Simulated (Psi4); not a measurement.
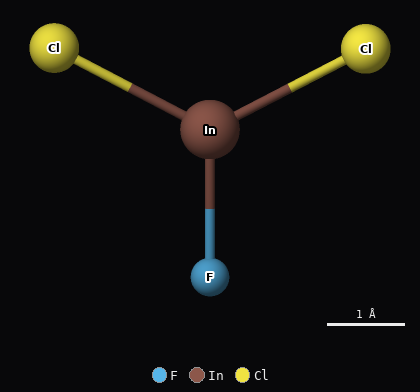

The input geometry (ball-and-stick view, seen at a tilt). Sticks mark near contacts. Bond lengths as drawn: Cl–In 2.29 Å and F–In 1.93 Å.

**InCl₂F: single-point calculation**

InCl₂F, multiplicity 3, computed with PBE/def2-SVP, UKS (Psi4 1.11).

The run did not end well. The geometry is that of the parent species in another charge or spin state. The geometry comes from this level: PBE0-D4/def2-TZVP.

## The program's output
```
Psi4 1.11 release

   => Loading Basis Set <=

    Name: DEF2-SVP
    Role: ORBITAL
    Keyword: BASIS

    !!!  WARNING: ECP capability is in beta. Please check occupations closely.  !!!

         ---------------------------------------------------------
                                   SCF
                              UKS Reference
                        1 Threads,   2098 MiB Core
         ---------------------------------------------------------

  ==> Geometry <==

    Molecular point group: c1
    Full point group: C1

    Geometry (in Bohr), charge = 0, multiplicity = 3:

       Center              X                  Y                   Z               Mass
    ------------   -----------------  -----------------  -----------------  -----------------
         F            0.438377731658     2.034414473114     3.401432359770    18.998403162730
         IN           0.038133741658     0.177002663114     0.296045419770   114.903878776000
         CL           2.270089261658    -3.493790336886    -0.141237210230    34.968852682000
         CL          -2.633561058342     1.806891443114    -2.679517340230    34.968852682000

  Running in c1 symmetry.

  Rotational constants: A =      0.11871  B =      0.05877  C =      0.03931 [cm^-1]
  Rotational constants: A =   3558.88778  B =   1761.85673  C =   1178.45357 [MHz]
  Nuclear repulsion =  299.904224818262151

  Charge       = 0
  Multiplicity = 3
  Electrons    = 64
  Nalpha       = 33
  Nbeta        = 31

  ==> Algorithm <==

  SCF Algorithm Type is PK.
  DIIS enabled.
  MOM disabled.
  Fractional occupation disabled.
  Guess Type is SAP.
  Energy threshold   = 1.00e-09
  Density threshold  = 1.00e-06
  Integral threshold = 1.00e-12

  ==> Primary Basis <==

  Basis Set: DEF2-SVP
    Blend: DEF2-SVP
    Number of shells: 32
    Number of basis functions: 76
    Number of Cartesian functions: 81
    Spherical Harmonics?: true
    Max angular momentum: 2

  Core potential: DEF2-SVP
    Number of shells: 4
    Number of ECP primitives: 18
    Number of ECP core electrons: 28
    Max angular momentum: 3

  ==> DFT Potential <==

   => LibXC <=

    Version 7.1.2

   => Composite Functional: PBE <=

    PBE GGA Exchange-Correlation Functional

    Deriv               =              1
    GGA                 =           TRUE
    Meta                =          FALSE

    Exchange Hybrid     =          FALSE
    MP2 Hybrid          =          FALSE

   => Exchange Functionals <=

    1.0000     XC_GGA_X_PBE

   => Correlation Functionals <=

    1.0000     XC_GGA_C_PBE

   => LibXC Density Thresholds  <==

    XC_GGA_C_PBE:  1.00E-12
    XC_GGA_X_PBE:  1.00E-15

   => Molecular Quadrature <=

    Radial Scheme          =       TREUTLER
    Pruning Scheme         =           NONE
    Nuclear Scheme         =       TREUTLER

    Blocking Scheme        =         OCTREE
    BS radius alpha        =              1
    Pruning alpha          =              1
    Radial Points          =             99
    Spherical Points       =            590
    Total Points           =         221549
    Total Blocks           =           1759
    Max Points             =            256
    Max Functions          =             70
    Weights Tolerance      =       1.00E-15

  ==> Integral Setup <==

  Using in-core PK algorithm.
   Calculation information:
      Number of atoms:                   4
      Number of AO shells:              32
      Number of primitives:             71
      Number of atomic orbitals:        81
      Number of basis functions:        76

      Integral cutoff                 1.00e-12
      Number of threads:                 1

  Performing in-core PK
  Using 8564402 doubles for integral storage.
  We computed 109236 shell quartets total.
  Whereas there are 139656 unique shell quartets.

  ==> DiskJK: Disk-Based J/K Matrices <==

    J tasked:                  Yes
    K tasked:                   No
    wK tasked:                  No
    Memory [MiB]:             1243
    Schwarz Cutoff:          1E-12

  Cached 100.0% of DFT collocation blocks in 0.323 [GiB].

  Minimum eigenvalue in the overlap matrix is 2.9259909226E-02.
  Reciprocal condition number of the overlap matrix is 8.7423110357E-03.
    Using symmetric orthogonalization.

  ==> Pre-Iterations <==

  ==> SAP guess <==

   => Molecular Quadrature <=

    Radial Scheme          =       TREUTLER
    Pruning Scheme         =           NONE
    Nuclear Scheme         =       TREUTLER

    Blocking Scheme        =         OCTREE
    BS radius alpha        =              1
    Pruning alpha          =              1
    Radial Points          =             99
    Spherical Points       =            590
    Total Points           =         221549
    Total Blocks           =           1759
    Max Points             =            256
    Max Functions          =             70
    Weights Tolerance      =       1.00E-15

   -------------------------------------------------------
    Irrep   Nso     Nmo     Nalpha   Nbeta   Ndocc  Nsocc
   -------------------------------------------------------
     A         76      76      33      31      31       2
   -------------------------------------------------------
    Total      76      76      33      31      31       2
   -------------------------------------------------------

  ==> Iterations <==

                        Total Energy        Delta E     RMS |[F,P]|

   @UKS iter   1:  -996.09896294375403   -9.96099e+02   2.89515e-01 ADIIS
   @UKS iter   2: -1204.32692151985793   -2.08228e+02   4.72797e-02 ADIIS/DIIS/DAMP=30%
   @UKS iter   3: -1197.20337805968211    7.12354e+00   5.35078e-02 ADIIS/DIIS/DAMP=30%
   @UKS iter   4: -1203.38200392897716   -6.17863e+00   1.53166e-02 ADIIS/DIIS/DAMP=30%
   @UKS iter   5: -1208.46550177663039   -5.08350e+00   2.26783e-02 ADIIS/DIIS/DAMP=30%
   @UKS iter   6: -1208.00184986998602    4.63652e-01   7.87964e-03 ADIIS/DIIS/DAMP=30%
   @UKS iter   7: -1208.68450600789924   -6.82656e-01   1.05357e-02 ADIIS/DIIS/DAMP=30%
   @UKS iter   8: -1209.14732765700410   -4.62822e-01   9.11229e-03 ADIIS/DIIS/DAMP=30%
   @UKS iter   9: -1209.23434384078791   -8.70162e-02   5.44663e-03 ADIIS/DIIS/DAMP=30%
   @UKS iter  10: -1209.46331444147040   -2.28971e-01   3.86606e-03 ADIIS/DIIS/DAMP=30%
[... 130 lines of further cycles ...]
   @UKS iter 141: -1209.43825840405157   -2.05105e-02   2.26647e-03 ADIIS/DIIS/DAMP=30%
   @UKS iter 142: -1209.44991381364252   -1.16554e-02   1.90937e-03 ADIIS/DIIS/DAMP=30%
   @UKS iter 143: -1209.45110317557874   -1.18936e-03   2.79824e-03 ADIIS/DIIS/DAMP=30%
   @UKS iter 144: -1209.43649518864027    1.46080e-02   2.83331e-03 ADIIS/DIIS/DAMP=30%
   @UKS iter 145: -1209.48687008878915   -5.03749e-02   3.67924e-03 ADIIS/DIIS/DAMP=30%
   @UKS iter 146: -1209.43199653596184    5.48736e-02   2.75524e-03 ADIIS/DIIS/DAMP=30%
   @UKS iter 147: -1209.43809215032184   -6.09561e-03   2.62389e-03 ADIIS/DIIS/DAMP=30%
   @UKS iter 148: -1209.44831388993407   -1.02217e-02   3.04599e-03 ADIIS/DIIS/DAMP=30%
   @UKS iter 149: -1209.45916136753976   -1.08475e-02   2.57858e-03 ADIIS/DIIS/DAMP=30%
   @UKS iter 150: -1209.48418373484697   -2.50224e-02   1.67109e-03 ADIIS/DIIS/DAMP=30%

PsiException: Could not converge SCF iterations in 150 iterations.

  Failed to converge.

psi4.driver.p4util.exceptions.SCFConvergenceError: Could not converge SCF iterations in 150 iterations.

Printing out the relevant lines from the Psithon --> Python processed input file:
    core.set_global_option("DFT_RADIAL_POINTS", 99)
    core.set_global_option("DFT_SPHERICAL_POINTS", 590)
    core.set_global_option("MAXITER", 150)
    core.set_global_option("DAMPING_PERCENTAGE", 30)
    core.set_global_option("GUESS", "sap")
--> E, wfn = energy("pbe", return_wfn=True)
    oeprop(wfn, "QUADRUPOLE", "DIPOLE", "LOWDIN_CHARGES", title="PBE")

!-------------------------------------------------------!
!                                                       !
!  Could not converge SCF iterations in 150 iterations. !
!                                                       !
!-------------------------------------------------------!

    Psi4 run time: 0:00:58.28
```

This output came from the following input.

## Input file (cl2fin.inp)
```
memory 2200 mb

molecule molecule1 {
  0 3
  F      0.43633776     1.87479729     3.17266119
  In     0.03609377     0.01738548     0.06727425
  Cl     2.26804929    -3.65340752    -0.37000838
  Cl    -2.63560103     1.64727426    -2.90828851
  units bohr
  symmetry c1
}

set globals {
  basis                def2-SVP
  reference            uks
  puream               true
  e_convergence        1e-09
  d_convergence        1e-06
  scf_type             pk
  dft_radial_points    99
  dft_spherical_points 590
  maxiter              150
  damping_percentage   30
  guess                sap
}

E, wfn = energy("pbe", return_wfn=True)
oeprop(wfn, "QUADRUPOLE", "DIPOLE", "LOWDIN_CHARGES", title="PBE")
```

Run as:
```bash
psi4 cl2fin.inp cl2fin.out -n 1
```

## Outcome

| quantity | value |
| --- | --- |
| outcome | not converged |
| hardware | 1 thread of Intel Xeon (Granite Rapids), 32 GiB of memory available, shared host |
| wall time | 59 s |
| peak memory | 0.62 GiB |

## What went wrong

The run did not converge: “Could not converge SCF iterations in 150 iterations.” Its last values aren't those of a finished run.
